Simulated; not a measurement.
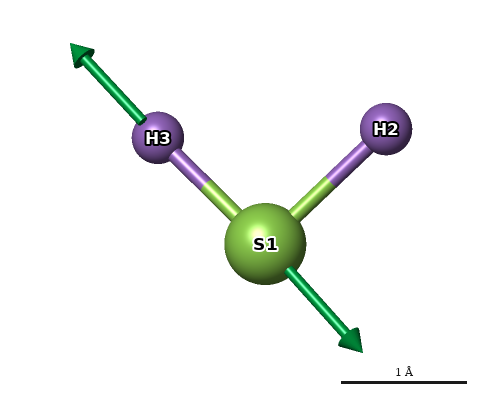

Arrows show the forces on the atoms, 0.5 Å of arrow for 1 eV/Å; forces under a tenth of the largest aren't drawn. Level of theory: r2SCAN-D4/def2-TZVPP.

### Which bond do the forces act along most?

S1–H3, now 1.282 Å: the forces push its atoms apart, so a first step downhill lengthens it.

List the force components in the frame of the picture (x right, y up, z towards the viewer), in eV/Å.

```json
{"atom": "S1", "Fx": "1.19", "Fy": "−1.33", "Fz": "0.63"}
{"atom": "H2", "Fx": "−0.02", "Fy": "0.07", "Fz": "−0.02"}
{"atom": "H3", "Fx": "−1.17", "Fy": "1.26", "Fz": "−0.60"}
```

Run time: the r2SCAN-D4/def2-TZVPP run behind this (3 atoms in its input) took 0.55 s on 4 threads (processor not recorded). The program was a development build.
